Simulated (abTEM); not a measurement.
# Intensity of 010 against tilt in CdSe

CdSe in the hexagonal space group P6₃mc; a = 4.391 Å and c = 7.108 Å. A beam of 200 keV electrons is tilted in steps through the Bragg condition of 010 (1.0 on the axis, a tilt of 3.30 mrad), in a multislice simulation (abTEM) with the atoms at rest. It is also turned 55 mrad off the zone axis [100], so that at the Bragg condition 73 % or more of the intensity stays in the row of reflections through the direct beam and 010.

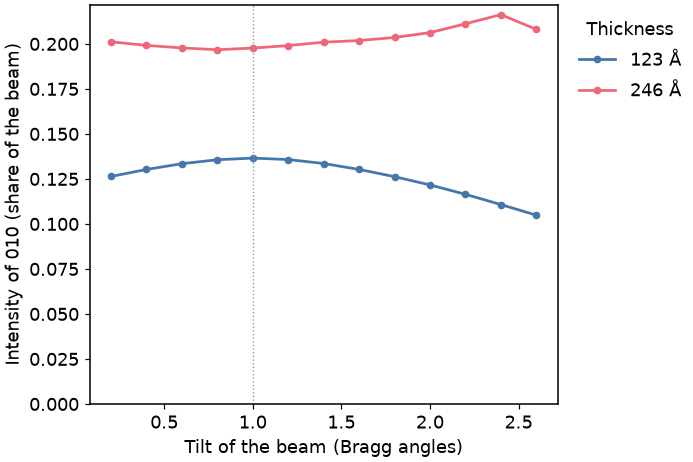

Behind 123 Å the curve is a single broad hump of 14 %. Behind 246 Å the highest value shown is 22 %, at 2.4 Bragg angles.

Measured cost: 28 s on 1 thread of Arm Neoverse V2, shared host (abTEM, rocking curves, CdSe).
